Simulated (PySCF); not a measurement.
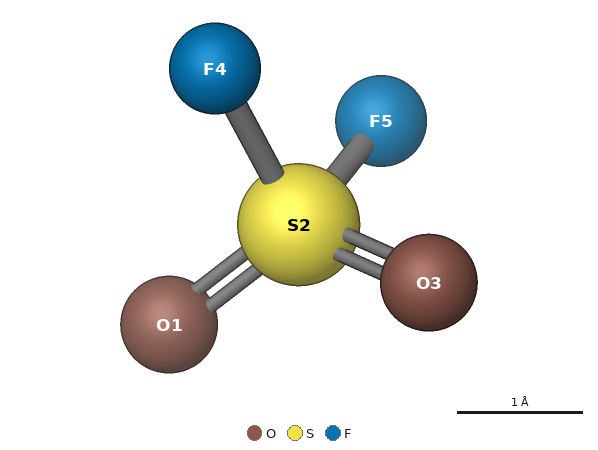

Numbered structure. Computed geometry: PBE0-D3(BJ)/def2-SVP optimisation. No frequency run is at hand to confirm it as a minimum.

List the bonds and their lengths.

```tsv
bond	length (Å)	order
O1–S2	1.424	double
S2–O3	1.424	double
S2–F4	1.576	single
S2–F5	1.576	single
```

Cost: the PBE0-D3(BJ)/def2-SVP geometry optimisation behind this (5 atoms in its input) needed 7.8 s of wall time on one thread (processor not recorded).
